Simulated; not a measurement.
**Molecular dynamics of TaCl₄F₂ (part 1 of 3)**

System: TaCl₄F₂, multiplicity 2.
Method: UKS PBE/def2-SVP.

It belongs to a series of runs on one base structure; here: dynamics from the highest image of the converged band. Figures and captions count atoms from 1; the log counts them from 0 in places.

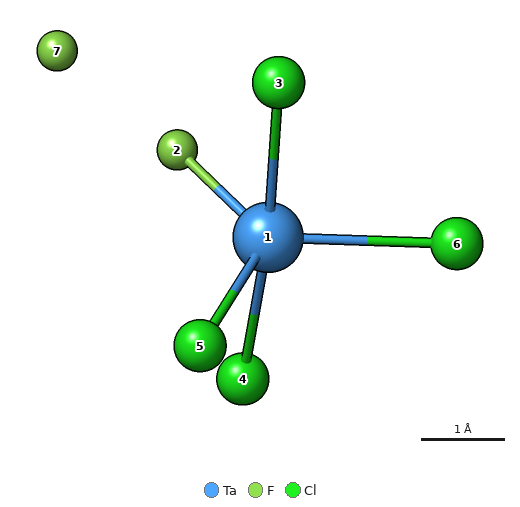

Figure 1. The starting structure (ball-and-stick view, seen at a tilt; atoms are numbered from 1 in the order of the input). Sticks mark near contacts. Bond lengths as drawn: Cl–Ta 2.29 to 2.34 Å and F–Ta 1.88 Å.

The input:
```yaml
crystal:
  periodic: [false, false, false]
  atoms:
    - { symbol: Ta, position_ang: [-0.074467, -0.011377, 0.002603] }
    - { symbol: F, position_ang: [1.808419, -0.046052, 0.010653] }
    - { symbol: Cl, position_ang: [0.063256, -0.007933, 2.341181] }
    - { symbol: Cl, position_ang: [0.078854, -0.007836, -2.334597] }
    - { symbol: Cl, position_ang: [-1.291949, 1.934005, 0.00064] }
    - { symbol: Cl, position_ang: [-1.33681, -1.926365, -0.003491] }
    - { symbol: F, position_ang: [4.082699, 0.065558, -0.016988] }
magnetization:
  spin_polarized: true
  initial_magnetization: 1
basis:
  gaussian: { orbitals: def2-SVP }
hamiltonian:
  xc: pbe
md:
  timestep: 0.5
  n_steps: 191
  ensemble: nve
  temperature: 100.0
  initial_velocities: maxwell_boltzmann
  seed: 9341
```

Hardware: 4 threads of Arm Neoverse V1, 24 GiB of memory available, shared host.

Launched with:
```bash
dft run input.yaml --threads 4 --pin off --max-ram 5120MiB --backend cpu --events-out ev --progress --plain --runs-dir out
```

The program's output:
```
Engine: dft, aarch64-unknown-linux-gnu
Functional definition: PBE
  parameter kappa = 0.804
  parameter beta = 0.06672455060314922
  exchange = pbe_x(kappa = kappa, mu = beta*pi^2/3)
  correlation = pbe_c(beta = beta)
1380 factors; their error is unknown
mean field evaluation 1: about -57022.4362 eV, gradient 4.7e1 eV
mean field evaluation 2: about -56363.5265 eV, gradient 2.8e2 eV
mean field evaluation 4: about -57014.7511 eV, gradient 6.6e1 eV
mean field evaluation 8: about -57036.5791 eV, gradient 1.9e0 eV
mean field evaluation 16: about -57036.7025 eV, gradient 1.3e-3 eV
mean field evaluation 32: about -57026.4345 eV, gradient 3.3e1 eV
mean field evaluation 64: about -57036.5050 eV, gradient 3.9e-1 eV
mean field -57036.70248325 eV, -2096.0601553938 hartree, gradient 2.7e-6 eV, S^2 0.750865; 8 other end points of the search recorded, 0 dependent functions left out
the calculation of the forces begins
reference -57036.70254450 eV, -2096.0601576449 hartree; 50, 49 occupied and 82, 83 virtual orbitals, 1380 factors
md step     0: t =     0.00 fs  T =   100.0 K  F+E_penalty+E_count = -57036.70248325 eV  E_kin = 0.064630 eV  conserved = -57036.63785325 eV  (288 SCF iters)
these checks for a lower state are left out or cut short: starts, cluster_reference, orbital_swaps, neighbouring_geometries, increment
1380 factors; their error is unknown
mean field -57036.70243513 eV, -2096.0601536257 hartree, gradient 4.8e-6 eV, S^2 0.750865; 0 other end points of the search recorded, 0 dependent functions left out
the calculation of the forces begins
reference -57036.70249639 eV, -2096.0601558767 hartree; 50, 49 occupied and 82, 83 virtual orbitals, 1380 factors
md step     1: t =     0.50 fs  T =    99.9 K  F+E_penalty+E_count = -57036.70243513 eV  E_kin = 0.064582 eV  conserved = -57036.63785324 eV  (76 SCF iters)
[... from here on the SCF iterations and repeated set-up lines of each step are left out, up to the last step ...]
md step     2: t =     1.00 fs  T =    99.8 K  F+E_penalty+E_count = -57036.70232183 eV  E_kin = 0.064469 eV  conserved = -57036.63785318 eV  (75 SCF iters)
md step     3: t =     1.50 fs  T =    99.5 K  F+E_penalty+E_count = -57036.70214418 eV  E_kin = 0.064291 eV  conserved = -57036.63785310 eV  (85 SCF iters)
md step     4: t =     2.00 fs  T =    99.1 K  F+E_penalty+E_count = -57036.70190346 eV  E_kin = 0.064050 eV  conserved = -57036.63785299 eV  (74 SCF iters)
md step     5: t =     2.50 fs  T =    98.6 K  F+E_penalty+E_count = -57036.70160142 eV  E_kin = 0.063749 eV  conserved = -57036.63785290 eV  (73 SCF iters)
md step     6: t =     3.00 fs  T =    98.1 K  F+E_penalty+E_count = -57036.70124010 eV  E_kin = 0.063387 eV  conserved = -57036.63785274 eV  (87 SCF iters)
md step     7: t =     3.50 fs  T =    97.4 K  F+E_penalty+E_count = -57036.70082204 eV  E_kin = 0.062969 eV  conserved = -57036.63785255 eV  (76 SCF iters)
md step     8: t =     4.00 fs  T =    96.7 K  F+E_penalty+E_count = -57036.70035011 eV  E_kin = 0.062498 eV  conserved = -57036.63785235 eV  (76 SCF iters)
md step     9: t =     4.50 fs  T =    95.9 K  F+E_penalty+E_count = -57036.69982750 eV  E_kin = 0.061975 eV  conserved = -57036.63785213 eV  (74 SCF iters)
md step    10: t =     5.00 fs  T =    95.0 K  F+E_penalty+E_count = -57036.69925767 eV  E_kin = 0.061406 eV  conserved = -57036.63785188 eV  (76 SCF iters)
md step    11: t =     5.50 fs  T =    94.1 K  F+E_penalty+E_count = -57036.69864438 eV  E_kin = 0.060793 eV  conserved = -57036.63785163 eV  (76 SCF iters)
md step    12: t =     6.00 fs  T =    93.1 K  F+E_penalty+E_count = -57036.69799156 eV  E_kin = 0.060140 eV  conserved = -57036.63785137 eV  (76 SCF iters)
md step    13: t =     6.50 fs  T =    92.0 K  F+E_penalty+E_count = -57036.69730331 eV  E_kin = 0.059452 eV  conserved = -57036.63785110 eV  (76 SCF iters)
md step    14: t =     7.00 fs  T =    90.9 K  F+E_penalty+E_count = -57036.69658388 eV  E_kin = 0.058733 eV  conserved = -57036.63785083 eV  (75 SCF iters)
md step    15: t =     7.50 fs  T =    89.7 K  F+E_penalty+E_count = -57036.69583761 eV  E_kin = 0.057987 eV  conserved = -57036.63785055 eV  (76 SCF iters)
md step    16: t =     8.00 fs  T =    88.5 K  F+E_penalty+E_count = -57036.69506887 eV  E_kin = 0.057219 eV  conserved = -57036.63785028 eV  (75 SCF iters)
md step    17: t =     8.50 fs  T =    87.3 K  F+E_penalty+E_count = -57036.69428205 eV  E_kin = 0.056432 eV  conserved = -57036.63785000 eV  (76 SCF iters)
md step    18: t =     9.00 fs  T =    86.1 K  F+E_penalty+E_count = -57036.69348150 eV  E_kin = 0.055632 eV  conserved = -57036.63784973 eV  (75 SCF iters)
md step    19: t =     9.50 fs  T =    84.8 K  F+E_penalty+E_count = -57036.69267151 eV  E_kin = 0.054822 eV  conserved = -57036.63784949 eV  (76 SCF iters)
md step    20: t =    10.00 fs  T =    83.6 K  F+E_penalty+E_count = -57036.69185643 eV  E_kin = 0.054007 eV  conserved = -57036.63784946 eV  (75 SCF iters)
md step    21: t =    10.50 fs  T =    82.3 K  F+E_penalty+E_count = -57036.69103987 eV  E_kin = 0.053191 eV  conserved = -57036.63784922 eV  (75 SCF iters)
md step    22: t =    11.00 fs  T =    81.0 K  F+E_penalty+E_count = -57036.69022590 eV  E_kin = 0.052377 eV  conserved = -57036.63784899 eV  (75 SCF iters)
md step    23: t =    11.50 fs  T =    79.8 K  F+E_penalty+E_count = -57036.68941837 eV  E_kin = 0.051569 eV  conserved = -57036.63784899 eV  (76 SCF iters)
md step    24: t =    12.00 fs  T =    78.6 K  F+E_penalty+E_count = -57036.68862025 eV  E_kin = 0.050771 eV  conserved = -57036.63784879 eV  (76 SCF iters)
md step    25: t =    12.50 fs  T =    77.3 K  F+E_penalty+E_count = -57036.68783494 eV  E_kin = 0.049986 eV  conserved = -57036.63784861 eV  (77 SCF iters)
md step    26: t =    13.00 fs  T =    76.2 K  F+E_penalty+E_count = -57036.68706531 eV  E_kin = 0.049217 eV  conserved = -57036.63784845 eV  (77 SCF iters)
md step    27: t =    13.50 fs  T =    75.0 K  F+E_penalty+E_count = -57036.68631431 eV  E_kin = 0.048466 eV  conserved = -57036.63784866 eV  (76 SCF iters)
md step    28: t =    14.00 fs  T =    73.9 K  F+E_penalty+E_count = -57036.68558353 eV  E_kin = 0.047735 eV  conserved = -57036.63784854 eV  (76 SCF iters)
md step    29: t =    14.50 fs  T =    72.8 K  F+E_penalty+E_count = -57036.68487531 eV  E_kin = 0.047027 eV  conserved = -57036.63784843 eV  (77 SCF iters)
md step    30: t =    15.00 fs  T =    71.7 K  F+E_penalty+E_count = -57036.68419132 eV  E_kin = 0.046343 eV  conserved = -57036.63784834 eV  (77 SCF iters)
md step    31: t =    15.50 fs  T =    70.7 K  F+E_penalty+E_count = -57036.68353292 eV  E_kin = 0.045685 eV  conserved = -57036.63784828 eV  (77 SCF iters)
md step    32: t =    16.00 fs  T =    69.7 K  F+E_penalty+E_count = -57036.68290116 eV  E_kin = 0.045053 eV  conserved = -57036.63784823 eV  (78 SCF iters)
md step    33: t =    16.50 fs  T =    68.8 K  F+E_penalty+E_count = -57036.68229672 eV  E_kin = 0.044449 eV  conserved = -57036.63784814 eV  (77 SCF iters)
md step    34: t =    17.00 fs  T =    67.9 K  F+E_penalty+E_count = -57036.68172019 eV  E_kin = 0.043872 eV  conserved = -57036.63784813 eV  (77 SCF iters)
md step    35: t =    17.50 fs  T =    67.0 K  F+E_penalty+E_count = -57036.68117167 eV  E_kin = 0.043324 eV  conserved = -57036.63784813 eV  (78 SCF iters)
md step    36: t =    18.00 fs  T =    66.2 K  F+E_penalty+E_count = -57036.68065105 eV  E_kin = 0.042803 eV  conserved = -57036.63784812 eV  (77 SCF iters)
md step    37: t =    18.50 fs  T =    65.5 K  F+E_penalty+E_count = -57036.68015806 eV  E_kin = 0.042310 eV  conserved = -57036.63784815 eV  (76 SCF iters)
md step    38: t =    19.00 fs  T =    64.7 K  F+E_penalty+E_count = -57036.67969213 eV  E_kin = 0.041844 eV  conserved = -57036.63784820 eV  (78 SCF iters)
md step    39: t =    19.50 fs  T =    64.1 K  F+E_penalty+E_count = -57036.67925251 eV  E_kin = 0.041404 eV  conserved = -57036.63784825 eV  (78 SCF iters)
md step    40: t =    20.00 fs  T =    63.4 K  F+E_penalty+E_count = -57036.67883832 eV  E_kin = 0.040990 eV  conserved = -57036.63784832 eV  (78 SCF iters)
md step    41: t =    20.50 fs  T =    62.8 K  F+E_penalty+E_count = -57036.67844850 eV  E_kin = 0.040600 eV  conserved = -57036.63784839 eV  (78 SCF iters)
md step    42: t =    21.00 fs  T =    62.3 K  F+E_penalty+E_count = -57036.67808199 eV  E_kin = 0.040233 eV  conserved = -57036.63784853 eV  (78 SCF iters)
md step    43: t =    21.50 fs  T =    61.7 K  F+E_penalty+E_count = -57036.67773738 eV  E_kin = 0.039889 eV  conserved = -57036.63784857 eV  (78 SCF iters)
md step    44: t =    22.00 fs  T =    61.2 K  F+E_penalty+E_count = -57036.67741357 eV  E_kin = 0.039565 eV  conserved = -57036.63784865 eV  (78 SCF iters)
md step    45: t =    22.50 fs  T =    60.7 K  F+E_penalty+E_count = -57036.67710925 eV  E_kin = 0.039261 eV  conserved = -57036.63784873 eV  (78 SCF iters)
md step    46: t =    23.00 fs  T =    60.3 K  F+E_penalty+E_count = -57036.67682315 eV  E_kin = 0.038974 eV  conserved = -57036.63784880 eV  (78 SCF iters)
md step    47: t =    23.50 fs  T =    59.9 K  F+E_penalty+E_count = -57036.67655407 eV  E_kin = 0.038705 eV  conserved = -57036.63784887 eV  (77 SCF iters)
md step    48: t =    24.00 fs  T =    59.5 K  F+E_penalty+E_count = -57036.67630090 eV  E_kin = 0.038452 eV  conserved = -57036.63784894 eV  (79 SCF iters)
md step    49: t =    24.50 fs  T =    59.1 K  F+E_penalty+E_count = -57036.67606258 eV  E_kin = 0.038214 eV  conserved = -57036.63784899 eV  (73 SCF iters)
md step    50: t =    25.00 fs  T =    58.8 K  F+E_penalty+E_count = -57036.67583825 eV  E_kin = 0.037989 eV  conserved = -57036.63784905 eV  (77 SCF iters)
md step    51: t =    25.50 fs  T =    58.5 K  F+E_penalty+E_count = -57036.67562711 eV  E_kin = 0.037778 eV  conserved = -57036.63784909 eV  (71 SCF iters)
md step    52: t =    26.00 fs  T =    58.1 K  F+E_penalty+E_count = -57036.67542860 eV  E_kin = 0.037579 eV  conserved = -57036.63784912 eV  (79 SCF iters)
md step    53: t =    26.50 fs  T =    57.9 K  F+E_penalty+E_count = -57036.67524228 eV  E_kin = 0.037393 eV  conserved = -57036.63784913 eV  (80 SCF iters)
md step    54: t =    27.00 fs  T =    57.6 K  F+E_penalty+E_count = -57036.67506792 eV  E_kin = 0.037219 eV  conserved = -57036.63784914 eV  (78 SCF iters)
md step    55: t =    27.50 fs  T =    57.3 K  F+E_penalty+E_count = -57036.67490526 eV  E_kin = 0.037056 eV  conserved = -57036.63784891 eV  (77 SCF iters)
md step    56: t =    28.00 fs  T =    57.1 K  F+E_penalty+E_count = -57036.67475487 eV  E_kin = 0.036906 eV  conserved = -57036.63784889 eV  (77 SCF iters)
md step    57: t =    28.50 fs  T =    56.9 K  F+E_penalty+E_count = -57036.67461686 eV  E_kin = 0.036768 eV  conserved = -57036.63784886 eV  (78 SCF iters)
md step    58: t =    29.00 fs  T =    56.7 K  F+E_penalty+E_count = -57036.67449175 eV  E_kin = 0.036643 eV  conserved = -57036.63784885 eV  (79 SCF iters)
md step    59: t =    29.50 fs  T =    56.5 K  F+E_penalty+E_count = -57036.67438015 eV  E_kin = 0.036531 eV  conserved = -57036.63784880 eV  (79 SCF iters)
md step    60: t =    30.00 fs  T =    56.4 K  F+E_penalty+E_count = -57036.67428285 eV  E_kin = 0.036434 eV  conserved = -57036.63784873 eV  (78 SCF iters)
md step    61: t =    30.50 fs  T =    56.2 K  F+E_penalty+E_count = -57036.67420080 eV  E_kin = 0.036352 eV  conserved = -57036.63784867 eV  (79 SCF iters)
md step    62: t =    31.00 fs  T =    56.1 K  F+E_penalty+E_count = -57036.67413502 eV  E_kin = 0.036286 eV  conserved = -57036.63784863 eV  (79 SCF iters)
md step    63: t =    31.50 fs  T =    56.1 K  F+E_penalty+E_count = -57036.67408615 eV  E_kin = 0.036238 eV  conserved = -57036.63784821 eV  (79 SCF iters)
md step    64: t =    32.00 fs  T =    56.0 K  F+E_penalty+E_count = -57036.67405602 eV  E_kin = 0.036208 eV  conserved = -57036.63784814 eV  (75 SCF iters)
md step    65: t =    32.50 fs  T =    56.0 K  F+E_penalty+E_count = -57036.67404537 eV  E_kin = 0.036197 eV  conserved = -57036.63784808 eV  (80 SCF iters)
md step    66: t =    33.00 fs  T =    56.0 K  F+E_penalty+E_count = -57036.67405523 eV  E_kin = 0.036207 eV  conserved = -57036.63784802 eV  (73 SCF iters)
md step    67: t =    33.50 fs  T =    56.1 K  F+E_penalty+E_count = -57036.67408656 eV  E_kin = 0.036239 eV  conserved = -57036.63784796 eV  (76 SCF iters)
md step    68: t =    34.00 fs  T =    56.2 K  F+E_penalty+E_count = -57036.67414018 eV  E_kin = 0.036292 eV  conserved = -57036.63784792 eV  (76 SCF iters)
md step    69: t =    34.50 fs  T =    56.3 K  F+E_penalty+E_count = -57036.67421679 eV  E_kin = 0.036369 eV  conserved = -57036.63784789 eV  (81 SCF iters)
md step    70: t =    35.00 fs  T =    56.4 K  F+E_penalty+E_count = -57036.67431687 eV  E_kin = 0.036469 eV  conserved = -57036.63784787 eV  (82 SCF iters)
md step    71: t =    35.50 fs  T =    56.6 K  F+E_penalty+E_count = -57036.67444047 eV  E_kin = 0.036593 eV  conserved = -57036.63784765 eV  (76 SCF iters)
md step    72: t =    36.00 fs  T =    56.8 K  F+E_penalty+E_count = -57036.67458803 eV  E_kin = 0.036740 eV  conserved = -57036.63784767 eV  (291 SCF iters)
md step    73: t =    36.50 fs  T =    57.1 K  F+E_penalty+E_count = -57036.67475900 eV  E_kin = 0.036911 eV  conserved = -57036.63784764 eV  (77 SCF iters)
md step    74: t =    37.00 fs  T =    57.4 K  F+E_penalty+E_count = -57036.67495293 eV  E_kin = 0.037105 eV  conserved = -57036.63784770 eV  (76 SCF iters)
md step    75: t =    37.50 fs  T =    57.7 K  F+E_penalty+E_count = -57036.67516888 eV  E_kin = 0.037321 eV  conserved = -57036.63784777 eV  (77 SCF iters)
md step    76: t =    38.00 fs  T =    58.1 K  F+E_penalty+E_count = -57036.67540561 eV  E_kin = 0.037558 eV  conserved = -57036.63784787 eV  (78 SCF iters)
md step    77: t =    38.50 fs  T =    58.5 K  F+E_penalty+E_count = -57036.67566158 eV  E_kin = 0.037814 eV  conserved = -57036.63784799 eV  (78 SCF iters)
md step    78: t =    39.00 fs  T =    58.9 K  F+E_penalty+E_count = -57036.67593488 eV  E_kin = 0.038087 eV  conserved = -57036.63784813 eV  (79 SCF iters)
md step    79: t =    39.50 fs  T =    59.4 K  F+E_penalty+E_count = -57036.67622331 eV  E_kin = 0.038375 eV  conserved = -57036.63784829 eV  (80 SCF iters)
md step    80: t =    40.00 fs  T =    59.8 K  F+E_penalty+E_count = -57036.67652433 eV  E_kin = 0.038676 eV  conserved = -57036.63784847 eV  (79 SCF iters)
md step    81: t =    40.50 fs  T =    60.3 K  F+E_penalty+E_count = -57036.67683512 eV  E_kin = 0.038986 eV  conserved = -57036.63784866 eV  (71 SCF iters)
md step    82: t =    41.00 fs  T =    60.8 K  F+E_penalty+E_count = -57036.67715257 eV  E_kin = 0.039304 eV  conserved = -57036.63784887 eV  (72 SCF iters)
md step    83: t =    41.50 fs  T =    61.3 K  F+E_penalty+E_count = -57036.67747336 eV  E_kin = 0.039624 eV  conserved = -57036.63784910 eV  (71 SCF iters)
md step    84: t =    42.00 fs  T =    61.8 K  F+E_penalty+E_count = -57036.67779395 eV  E_kin = 0.039945 eV  conserved = -57036.63784933 eV  (71 SCF iters)
md step    85: t =    42.50 fs  T =    62.3 K  F+E_penalty+E_count = -57036.67811062 eV  E_kin = 0.040261 eV  conserved = -57036.63784957 eV  (71 SCF iters)
md step    86: t =    43.00 fs  T =    62.8 K  F+E_penalty+E_count = -57036.67841957 eV  E_kin = 0.040570 eV  conserved = -57036.63784981 eV  (71 SCF iters)
md step    87: t =    43.50 fs  T =    63.2 K  F+E_penalty+E_count = -57036.67871688 eV  E_kin = 0.040867 eV  conserved = -57036.63785006 eV  (71 SCF iters)
md step    88: t =    44.00 fs  T =    63.7 K  F+E_penalty+E_count = -57036.67899862 eV  E_kin = 0.041148 eV  conserved = -57036.63785031 eV  (71 SCF iters)
md step    89: t =    44.50 fs  T =    64.1 K  F+E_penalty+E_count = -57036.67926089 eV  E_kin = 0.041410 eV  conserved = -57036.63785055 eV  (71 SCF iters)
md step    90: t =    45.00 fs  T =    64.4 K  F+E_penalty+E_count = -57036.67949986 eV  E_kin = 0.041649 eV  conserved = -57036.63785078 eV  (71 SCF iters)
md step    91: t =    45.50 fs  T =    64.8 K  F+E_penalty+E_count = -57036.67971180 eV  E_kin = 0.041861 eV  conserved = -57036.63785101 eV  (70 SCF iters)
md step    92: t =    46.00 fs  T =    65.1 K  F+E_penalty+E_count = -57036.67989317 eV  E_kin = 0.042042 eV  conserved = -57036.63785122 eV  (71 SCF iters)
md step    93: t =    46.50 fs  T =    65.3 K  F+E_penalty+E_count = -57036.68004064 eV  E_kin = 0.042189 eV  conserved = -57036.63785141 eV  (69 SCF iters)
md step    94: t =    47.00 fs  T =    65.4 K  F+E_penalty+E_count = -57036.68015128 eV  E_kin = 0.042300 eV  conserved = -57036.63785174 eV  (69 SCF iters)
md step    95: t =    47.50 fs  T =    65.6 K  F+E_penalty+E_count = -57036.68022201 eV  E_kin = 0.042370 eV  conserved = -57036.63785189 eV  (70 SCF iters)
md step    96: t =    48.00 fs  T =    65.6 K  F+E_penalty+E_count = -57036.68025055 eV  E_kin = 0.042399 eV  conserved = -57036.63785203 eV  (70 SCF iters)
md step    97: t =    48.50 fs  T =    65.6 K  F+E_penalty+E_count = -57036.68023480 eV  E_kin = 0.042383 eV  conserved = -57036.63785213 eV  (70 SCF iters)
md step    98: t =    49.00 fs  T =    65.5 K  F+E_penalty+E_count = -57036.68017308 eV  E_kin = 0.042321 eV  conserved = -57036.63785222 eV  (71 SCF iters)
md step    99: t =    49.50 fs  T =    65.3 K  F+E_penalty+E_count = -57036.68006412 eV  E_kin = 0.042212 eV  conserved = -57036.63785227 eV  (71 SCF iters)
md step   100: t =    50.00 fs  T =    65.1 K  F+E_penalty+E_count = -57036.67990708 eV  E_kin = 0.042055 eV  conserved = -57036.63785230 eV  (69 SCF iters)
md step   101: t =    50.50 fs  T =    64.8 K  F+E_penalty+E_count = -57036.67970155 eV  E_kin = 0.041849 eV  conserved = -57036.63785230 eV  (70 SCF iters)
md step   102: t =    51.00 fs  T =    64.4 K  F+E_penalty+E_count = -57036.67944755 eV  E_kin = 0.041595 eV  conserved = -57036.63785227 eV  (69 SCF iters)
```

Timing: the PBE/def2-SVP dynamics run behind this (7 atoms in its input) took 38 min of wall time on 4 threads of Arm Neoverse V1. The machine was shared, so the time is rough. The program was a development build.
